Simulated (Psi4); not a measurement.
SiH2OF: single-point calculation

System: SiH2OF, multiplicity 2.
Method: M06-2X/def2-SVP, UKS (Psi4 1.11).

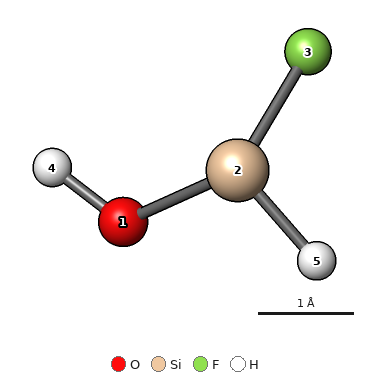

**Figure 1.** The input geometry (ball-and-stick view, seen at a tilt; atoms are numbered from 1 in the order of the input).

Summary

```json
{"quantity": "outcome", "value": "converged"}
{"quantity": "total energy", "value": "−465.469405 hartree"}
{"quantity": "basis functions", "value": "56"}
{"quantity": "⟨S²⟩", "value": "0.752"}
{"quantity": "dipole moment", "value": "1.49 D"}
{"quantity": "hardware", "value": "1 thread of AMD EPYC (Zen 3), 176 GiB of memory available, shared host"}
{"quantity": "wall time", "value": "12 s"}
{"quantity": "peak memory", "value": "0.59 GiB"}
```

The input (calc.py)
```python
import psi4

psi4.set_memory(1600000000)
psi4.set_num_threads(1)
psi4.set_output_file('output.dat', False)

with open('fh2osi.xyz') as f:
    atoms = ''.join(f.readlines()[2:])
mol = psi4.geometry('0 2\n' + atoms + 'symmetry c1')

psi4.set_options({
    'reference': 'uks',
})

psi4.set_options({'reference': 'uhf', 'stability_analysis': 'follow', 'max_attempts': 5})
psi4.energy('scf/def2-SVP')
psi4.set_options({'reference': 'uks', 'stability_analysis': 'none', 'guess': 'read', 'guess_mix': False})

E, wfn = psi4.energy('m06-2x/def2-SVP', return_wfn=True)
print(f'total energy {E:.8f} hartree = {E * 27.211386:.5f} eV')
for k, v in sorted(psi4.core.scalar_variables().items()):
    print(f'{k:45s} {v:18.10f}')
```

File fh2osi.xyz
```
5
FH2OSi
O     -0.404479    -0.957840    -0.289604
Si     0.494621     0.172460     0.479796
F      0.417721     1.573260    -0.296404
H     -1.353779    -0.838340    -0.351304
H      1.688800    -0.242600     0.404400
```

Launched with:
```bash
python calc.py
```

Log
```
Psi4 1.11 release

   => Loading Basis Set <=

    Name: DEF2-SVP
    Role: ORBITAL
    Keyword: BASIS

         ---------------------------------------------------------
                                   SCF
                              UHF Reference
                        1 Threads,   1525 MiB Core
         ---------------------------------------------------------

  ==> Geometry <==

    Molecular point group: c1
    Full point group: C1

    Geometry (in Angstrom), charge = 0, multiplicity = 2:

       Center              X                  Y                   Z               Mass
    ------------   -----------------  -----------------  -----------------  -----------------
         O           -0.645178046703    -1.239506679741    -0.339050653117    15.994914619570
         SI           0.253921953297    -0.109206679741     0.430349346883    27.976926534650
         F            0.177021953297     1.291593320259    -0.345850653117    18.998403162730
         H           -1.594478046703    -1.120006679741    -0.400750653117     1.007825032230
         H            1.448100953297    -0.524266679741     0.354953346883     1.007825032230

  Running in c1 symmetry.

  Rotational constants: A =      0.97401  B =      0.25686  C =      0.21078 [cm^-1]
  Rotational constants: A =  29199.99973  B =   7700.52377  C =   6319.08489 [MHz]
  Nuclear repulsion =  111.288614845308260

  Charge       = 0
  Multiplicity = 2
  Electrons    = 33
  Nalpha       = 17
  Nbeta        = 16

  ==> Algorithm <==

  SCF Algorithm Type is DF.
  DIIS enabled.
  MOM disabled.
  Fractional occupation disabled.
  Guess Type is SAD.
  Energy threshold   = 1.00e-06
  Density threshold  = 1.00e-06
  Integral threshold = 1.00e-12

  ==> Primary Basis <==

  Basis Set: DEF2-SVP
    Blend: DEF2-SVP
    Number of shells: 26
    Number of basis functions: 56
    Number of Cartesian functions: 59
    Spherical Harmonics?: true
    Max angular momentum: 2

   => Loading Basis Set <=

    Name: (DEF2-SVP AUX)
    Role: JKFIT
    Keyword: DF_BASIS_SCF

  ==> Integral Setup <==

  DFHelper Memory: AOs need 0.009 GiB; user supplied 1.118 GiB.
  SCF_SUBTYPE=INCORE selected. In-core MEM_DF algorithm will be used.
  Using in-core AOs.

  ==> MemDFJK: Density-Fitted J/K Matrices <==

    J tasked:                   Yes
    K tasked:                   Yes
    wK tasked:                   No
    Memory [MiB]:              1144
    Algorithm:                 Core
    Schwarz Cutoff:           1E-12
    Mask sparsity (%):       0.3827
    Fitting Condition:        1E-10

   => Auxiliary Basis Set <=

  Basis Set: (DEF2-SVP AUX)
    Blend: DEF2-UNIVERSAL-JKFIT
    Number of shells: 100
    Number of basis functions: 318
    Number of Cartesian functions: 381
    Spherical Harmonics?: true
    Max angular momentum: 4

  Minimum eigenvalue in the overlap matrix is 2.2739460835E-02.
  Reciprocal condition number of the overlap matrix is 5.6727043393E-03.
    Using symmetric orthogonalization.

  ==> Pre-Iterations <==

  SCF Guess: Superposition of Atomic Densities via on-the-fly atomic UHF (no occupation information).

   -------------------------
    Irrep   Nso     Nmo
   -------------------------
     A         56      56
   -------------------------
    Total      56      56
   -------------------------

  ==> Iterations <==

                           Total Energy        Delta E     RMS |[F,P]|

   @DF-UHF iter SAD:  -463.43107322910544   -4.63431e+02   0.00000e+00
   @DF-UHF iter   1:  -464.10282958226242   -6.71756e-01   8.46420e-03 ADIIS/DIIS
   @DF-UHF iter   2:  -464.16871881066351   -6.58892e-02   5.18923e-03 ADIIS/DIIS
   @DF-UHF iter   3:  -464.19831717443310   -2.95984e-02   6.16063e-04 ADIIS/DIIS
   @DF-UHF iter   4:  -464.19933281746870   -1.01564e-03   1.36412e-04 ADIIS/DIIS
   @DF-UHF iter   5:  -464.19939253170554   -5.97142e-05   5.79050e-05 DIIS
   @DF-UHF iter   6:  -464.19940275979047   -1.02281e-05   2.24523e-05 DIIS
   @DF-UHF iter   7:  -464.19940506818841   -2.30840e-06   6.95390e-06 DIIS
   @DF-UHF iter   8:  -464.19940536212380   -2.93935e-07   1.66077e-06 DIIS
   @DF-UHF iter   9:  -464.19940537802535   -1.59015e-08   4.46443e-07 DIIS
  Energy and wave function converged.

    Wavefunction stable under totally symmetric rotations.
    Lowest totally symmetric eigenvalue: 0.224109
    Lowest UHF->UHF stability eigenvalues:
       A 0.224109

    Stability analysis over.

  ==> Post-Iterations <==

   @Spin Contamination Metric:   2.452151427E-03
   @S^2 Expected:                7.500000000E-01
   @S^2 Observed:                7.524521514E-01
   @S   Expected:                5.000000000E-01
   @S   Observed:                5.000000000E-01

    Orbital Energies [Eh]
    ---------------------

    Alpha Occupied:

       1A    -68.809082     2A    -26.271176     3A    -20.568097
       4A     -6.181039     5A     -4.295668     6A     -4.288682
       7A     -4.288055     8A     -1.557276     9A     -1.342323
      10A     -0.797268    11A     -0.714559    12A     -0.671598
      13A     -0.664295    14A     -0.602542    15A     -0.578013
      16A     -0.539605    17A     -0.349176

    Alpha Virtual:

      18A      0.156960    19A      0.176745    20A      0.230556
      21A      0.293257    22A      0.311012    23A      0.466408
      24A      0.598194    25A      0.610331    26A      0.627492
      27A      0.673286    28A      0.711224    29A      0.834316
      30A      0.906263    31A      1.065492    32A      1.217433
      33A      1.262969    34A      1.321797    35A      1.444881
      36A      1.457342    37A      1.571736    38A      1.583966
      39A      1.608127    40A      1.716115    41A      1.857434
      42A      1.879324    43A      2.027467    44A      2.057795
      45A      2.507904    46A      2.608874    47A      3.040852
      48A      3.215871    49A      3.316413    50A      3.450494
      51A      3.467434    52A      3.540384    53A      3.572949
      54A      3.592518    55A      3.958102    56A      4.075139

    Beta Occupied:

       1A    -68.803212     2A    -26.267591     3A    -20.563821
       4A     -6.171776     5A     -4.285159     6A     -4.284598
       7A     -4.275116     8A     -1.547582     9A     -1.330412
      10A     -0.778492    11A     -0.704402    12A     -0.664432
      13A     -0.644976    14A     -0.571675    15A     -0.556284
      16A     -0.528511

    Beta Virtual:

      17A      0.064289    18A      0.173985    19A      0.207326
      20A      0.261854    21A      0.306475    22A      0.330424
      23A      0.523735    24A      0.616057    25A      0.622051
      26A      0.659938    27A      0.710629    28A      0.749380
      29A      0.884008    30A      0.912898    31A      1.073376
      32A      1.231643    33A      1.270707    34A      1.333813
      35A      1.448448    36A      1.466206    37A      1.575526
      38A      1.592127    39A      1.614709    40A      1.717786
      41A      1.864037    42A      1.890779    43A      2.033797
      44A      2.063687    45A      2.513776    46A      2.616483
      47A      3.050080    48A      3.224142    49A      3.320438
      50A      3.454938    51A      3.471696    52A      3.546972
      53A      3.580554    54A      3.595464    55A      3.963511
      56A      4.078231

    Final Occupation by Irrep:
              A
    DOCC [    16 ]
    SOCC [     1 ]
    NA   [    17 ]
    NB   [    16 ]

  @DF-UHF Final Energy:  -464.19940537802535

   => Energetics <=

    Nuclear Repulsion Energy =            111.2886148453082598
    One-Electron Energy =                -866.4795260089824751
    Two-Electron Energy =                 290.9915057856488261
    Total Energy =                       -464.1994053780253466

  UHF NO Occupations:
  HONO-2 :   15  A 1.9997941
  HONO-1 :   16  A 1.9991600
  HONO-0 :   17  A 1.0000000
  LUNO+0 :   18  A 0.0008400
  LUNO+1 :   19  A 0.0002059
  LUNO+2 :   20  A 0.0001101
  LUNO+3 :   21  A 0.0000316

Computation Completed

Properties will be evaluated at   0.000000,   0.000000,   0.000000 [a0]

Properties computed using the SCF density matrix

 Multipole Moments:

 ------------------------------------------------------------------------------------
     Multipole            Electronic (a.u.)      Nuclear  (a.u.)        Total (a.u.)
 ------------------------------------------------------------------------------------

 L = 1.  Multiply by 2.5417464519 to convert [e a0] to [Debye]
 Dipole X            :         -0.1115645           -0.3017827           -0.4133473
 Dipole Y            :          2.5299036           -2.7682228           -0.2383192
 Dipole Z            :          0.1820873            0.2910791            0.4731665
 Magnitude           :                                                    0.6719662

 ------------------------------------------------------------------------------------

	total time  =          2 seconds =       0.03 minutes

   => Loading Basis Set <=

    Name: DEF2-SVP
    Role: ORBITAL
    Keyword: BASIS

         ---------------------------------------------------------
                                   SCF
                              UKS Reference
                        1 Threads,   1525 MiB Core
         ---------------------------------------------------------

  ==> Geometry <==

    Molecular point group: c1
    Full point group: C1

    Geometry (in Angstrom), charge = 0, multiplicity = 2:

       Center              X                  Y                   Z               Mass
    ------------   -----------------  -----------------  -----------------  -----------------
         O           -0.645178046703    -1.239506679741    -0.339050653117    15.994914619570
         SI           0.253921953297    -0.109206679741     0.430349346883    27.976926534650
         F            0.177021953297     1.291593320259    -0.345850653117    18.998403162730
         H           -1.594478046703    -1.120006679741    -0.400750653117     1.007825032230
         H            1.448100953297    -0.524266679741     0.354953346883     1.007825032230

  Running in c1 symmetry.

  Rotational constants: A =      0.97401  B =      0.25686  C =      0.21078 [cm^-1]
  Rotational constants: A =  29199.99973  B =   7700.52377  C =   6319.08489 [MHz]
  Nuclear repulsion =  111.288614845308260

  Charge       = 0
  Multiplicity = 2
  Electrons    = 33
  Nalpha       = 17
  Nbeta        = 16

  ==> Algorithm <==

  SCF Algorithm Type is DF.
  DIIS enabled.
  MOM disabled.
  Fractional occupation disabled.
  Guess Type is READ.
  Energy threshold   = 1.00e-06
  Density threshold  = 1.00e-06
  Integral threshold = 1.00e-12

  ==> Primary Basis <==

  Basis Set: DEF2-SVP
    Blend: DEF2-SVP
    Number of shells: 26
    Number of basis functions: 56
    Number of Cartesian functions: 59
    Spherical Harmonics?: true
    Max angular momentum: 2

  ==> DFT Potential <==

   => LibXC <=

    Version 7.1.2

   => Composite Functional: M06-2X <=

    Deriv               =              1
    GGA                 =           TRUE
    Meta                =           TRUE

    Exchange Hybrid     =           TRUE
    MP2 Hybrid          =          FALSE

   => Exchange Functionals <=

    1.0000   XC_HYB_MGGA_X_M06_2X

   => Exact (HF) Exchange <=

    0.5400               HF

   => Correlation Functionals <=

    1.0000   XC_MGGA_C_M06_2X

   => LibXC Density Thresholds  <==

    XC_MGGA_C_M06_2X:  1.00E-12
    XC_HYB_MGGA_X_M06_2X:  1.00E-15

   => Molecular Quadrature <=

    Radial Scheme          =       TREUTLER
    Pruning Scheme         =           NONE
    Nuclear Scheme         =       TREUTLER

    Blocking Scheme        =         OCTREE
    BS radius alpha        =              1
    Pruning alpha          =              1
    Radial Points          =             75
    Spherical Points       =            302
    Total Points           =         108931
    Total Blocks           =            865
    Max Points             =            255
    Max Functions          =             55
    Weights Tolerance      =       1.00E-15

   => Loading Basis Set <=

    Name: (DEF2-SVP AUX)
    Role: JKFIT
    Keyword: DF_BASIS_SCF

   => Loading Basis Set <=

    Name: DEF2-SVP
    Role: ORBITAL
    Keyword: BASIS

  Reading orbitals from file scr/output.default.1038532.180.npy, no projection.

  ==> Integral Setup <==

  DFHelper Memory: AOs need 0.009 GiB; user supplied 0.742 GiB.
  SCF_SUBTYPE=INCORE selected. In-core MEM_DF algorithm will be used.
  Using in-core AOs.

  ==> MemDFJK: Density-Fitted J/K Matrices <==

    J tasked:                   Yes
    K tasked:                   Yes
    wK tasked:                   No
    Memory [MiB]:               760
    Algorithm:                 Core
    Schwarz Cutoff:           1E-12
    Mask sparsity (%):       0.3827
    Fitting Condition:        1E-10

   => Auxiliary Basis Set <=

  Basis Set: (DEF2-SVP AUX)
    Blend: DEF2-UNIVERSAL-JKFIT
    Number of shells: 100
    Number of basis functions: 318
    Number of Cartesian functions: 381
    Spherical Harmonics?: true
    Max angular momentum: 4

  Cached 100.0% of DFT collocation blocks in 0.375 [GiB].

  Minimum eigenvalue in the overlap matrix is 2.2739460835E-02.
  Reciprocal condition number of the overlap matrix is 5.6727043393E-03.
    Using symmetric orthogonalization.

  ==> Pre-Iterations <==

  SCF Guess: Orbitals guess was supplied from a previous computation.

   -------------------------------------------------------
    Irrep   Nso     Nmo     Nalpha   Nbeta   Ndocc  Nsocc
   -------------------------------------------------------
     A         56      56      17      16      16       1
   -------------------------------------------------------
    Total      56      56      17      16      16       1
   -------------------------------------------------------

  ==> Iterations <==

                           Total Energy        Delta E     RMS |[F,P]|

   @DF-UKS iter   0:  -465.45940434737111   -4.65459e+02   2.38291e-03
   @DF-UKS iter   1:  -465.46854455522345   -9.14021e-03   7.57053e-04 ADIIS/DIIS
   @DF-UKS iter   2:  -465.46885762303384   -3.13068e-04   7.07531e-04 ADIIS/DIIS
   @DF-UKS iter   3:  -465.46939386556619   -5.36243e-04   9.06953e-05 DIIS
   @DF-UKS iter   4:  -465.46940375860095   -9.89303e-06   1.76726e-05 DIIS
   @DF-UKS iter   5:  -465.46940442883727   -6.70236e-07   6.24946e-06 DIIS
   @DF-UKS iter   6:  -465.46940448723268   -5.83954e-08   3.22288e-06 DIIS
   @DF-UKS iter   7:  -465.46940450536925   -1.81366e-08   5.14190e-07 DIIS
  Energy and wave function converged.

  ==> Post-Iterations <==

   Electrons on quadrature grid:
      Nalpha   =   16.9999773917 ; deviation = -2.261e-05
      Nbeta    =   15.9999787081 ; deviation = -2.129e-05
      Ntotal   =   32.9999560998 ; deviation = -4.390e-05

   @Spin Contamination Metric:   1.838566150E-03
   @S^2 Expected:                7.500000000E-01
   @S^2 Observed:                7.518385662E-01
   @S   Expected:                5.000000000E-01
   @S   Observed:                5.000000000E-01

    Orbital Energies [Eh]
    ---------------------

    Alpha Occupied:

       1A    -67.056179     2A    -25.229720     3A    -19.645090
       4A     -5.596811     5A     -3.911700     6A     -3.908533
       7A     -3.907212     8A     -1.295846     9A     -1.121998
      10A     -0.671073    11A     -0.590492    12A     -0.542252
      13A     -0.529511    14A     -0.488573    15A     -0.466151
      16A     -0.430588    17A     -0.260280

    Alpha Virtual:

      18A      0.071352    19A      0.089427    20A      0.142684
      21A      0.208439    22A      0.220448    23A      0.366073
      24A      0.455055    25A      0.462778    26A      0.481472
      27A      0.519150    28A      0.566142    29A      0.664798
      30A      0.716184    31A      0.880290    32A      1.027020
      33A      1.051559    34A      1.112322    35A      1.237210
      36A      1.238312    37A      1.340198    38A      1.356921
      39A      1.380630    40A      1.503258    41A      1.636716
      42A      1.657865    43A      1.797071    44A      1.821197
      45A      2.219532    46A      2.316881    47A      2.751919
      48A      2.916406    49A      3.006641    50A      3.144639
      51A      3.166998    52A      3.222693    53A      3.263252
      54A      3.284980    55A      3.629632    56A      3.708612

    Beta Occupied:

       1A    -67.051424     2A    -25.227380     3A    -19.642843
       4A     -5.592769     5A     -3.906769     6A     -3.905466
       7A     -3.900398     8A     -1.289756     9A     -1.114882
      10A     -0.658822    11A     -0.582495    12A     -0.535433
      13A     -0.515107    14A     -0.470747    15A     -0.451023
      16A     -0.423404

    Beta Virtual:

      17A     -0.058502    18A      0.070577    19A      0.092605
      20A      0.148161    21A      0.194925    22A      0.204608
      23A      0.345954    24A      0.456125    25A      0.459656
      26A      0.493563    27A      0.545876    28A      0.577244
      29A      0.688046    30A      0.719520    31A      0.889417
      32A      1.038706    33A      1.053249    34A      1.120218
      35A      1.237161    36A      1.241581    37A      1.340513
      38A      1.357414    39A      1.379234    40A      1.504031
      41A      1.639009    42A      1.661315    43A      1.798728
      44A      1.818831    45A      2.226417    46A      2.322986
      47A      2.755770    48A      2.920179    49A      3.008496
      50A      3.147141    51A      3.170118    52A      3.225838
      53A      3.268165    54A      3.287215    55A      3.632366
      56A      3.710481

    Final Occupation by Irrep:
              A
    DOCC [    16 ]
    SOCC [     1 ]
    NA   [    17 ]
    NB   [    16 ]

  @DF-UKS Final Energy:  -465.46940450536925

   => Energetics <=

    Nuclear Repulsion Energy =            111.2886148453082598
    One-Electron Energy =                -866.6549257535484685
    Two-Electron Energy =                 309.3542043810397786
    DFT Exchange-Correlation Energy =     -19.4572979781688709
    Empirical Dispersion Energy =           0.0000000000000000
    VV10 Nonlocal Energy =                  0.0000000000000000
    Total Energy =                       -465.4694045053692548

  UHF NO Occupations:
  HONO-2 :   15  A 1.9998963
  HONO-1 :   16  A 1.9993641
  HONO-0 :   17  A 1.0000000
  LUNO+0 :   18  A 0.0006359
  LUNO+1 :   19  A 0.0001037
  LUNO+2 :   20  A 0.0000791
  LUNO+3 :   21  A 0.0000508

Computation Completed

Properties will be evaluated at   0.000000,   0.000000,   0.000000 [a0]

Properties computed using the SCF density matrix

 Multipole Moments:

 ------------------------------------------------------------------------------------
     Multipole            Electronic (a.u.)      Nuclear  (a.u.)        Total (a.u.)
 ------------------------------------------------------------------------------------

 L = 1.  Multiply by 2.5417464519 to convert [e a0] to [Debye]
 Dipole X            :         -0.1173964           -0.3017827           -0.4191791
 Dipole Y            :          2.5333934           -2.7682228           -0.2348294
 Dipole Z            :          0.0479074            0.2910791            0.3389866
 Magnitude           :                                                    0.5880203

 ------------------------------------------------------------------------------------

	total time  =          8 seconds =       0.13 minutes
```
